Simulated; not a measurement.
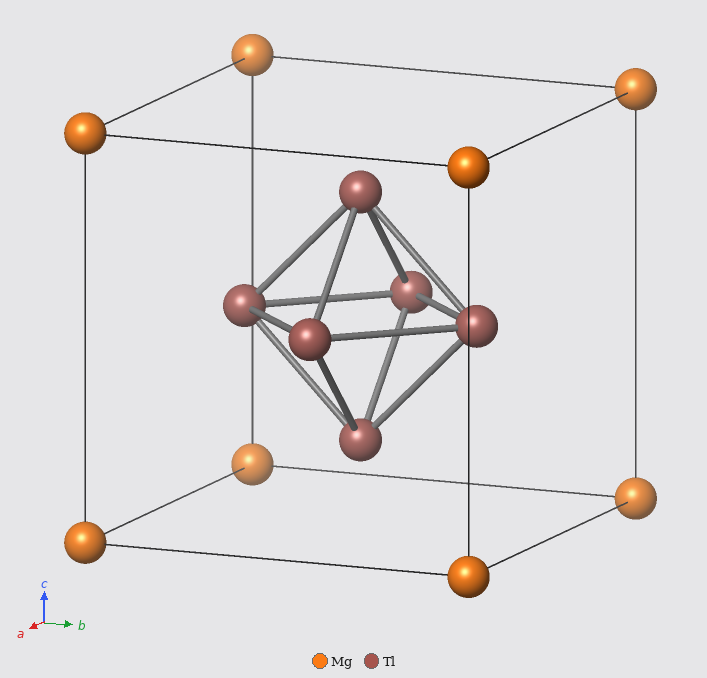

The figure gives a ball-and-stick picture of the atoms, viewed slightly off an axis. Thin lines show the conventional unit cell, with boundary atoms drawn in all their periodic places. Cell: a = 7.64 Å, b = 7.64 Å, c = 7.64 Å, α = 90.00°, β = 90.00°, γ = 90.00°.

Source of the structure: a structure type filled with these elements by a generator (whether the compound takes this form wasn't checked). Earlier steps of the study, as a rule a relaxation of our own, may have changed the cell and positions, so they can lie some per cent off the listed ones. It was the input of a calculation with the program.

State composition, symmetry and coordination.

Answer. The formula is MgTl₆. The atoms follow space group Pm-3m (No. 221); the Bravais lattice is primitive cubic. With Z = 1, the cell contains 1 Mg, 6 Tl. Each Tl has five Tl at about 3.0 to 3.3 Å. The bonds build a three-dimensional framework; Mg atoms get no bond from the drawing's distance rule.

Electronic-structure method: DFT PBE, scalar-relativistic, plane waves, PAW. Parameters: a 420 eV plane-wave basis, k-point mesh 6×6×6, Gaussian smearing of 0.1 eV, no spin polarisation.

Is it conducting or gapped at this level?

Answer. A metal: bands cross the Fermi level.

How are the electrons shared out in a Bader analysis?

Answer. Mg +0.02 e; Tl 0.00 e.

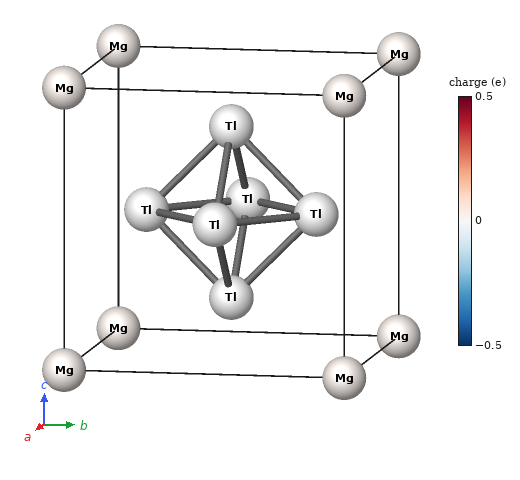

The atoms coloured by those charges. The run's cell of 7 atoms is drawn.

Does the calculation find this structure at rest?

Answer. Yes. All forces vanish to within 0.01 eV/Å. The pressure is 0.0 GPa, close to zero.

The PBE single point behind this (7 atoms in its input) took 3 min (wall time) on one thread of Intel Xeon Platinum 8259CL (Skylake/Cascade Lake), with a peak memory of 1.5 GiB. The command was `dft run input.yaml --threads 1 --pin off --max-ram 2560MiB --backend cpu --events-out ev --progress --plain --runs-dir out`. The host was shared with other jobs. The program was a development build.
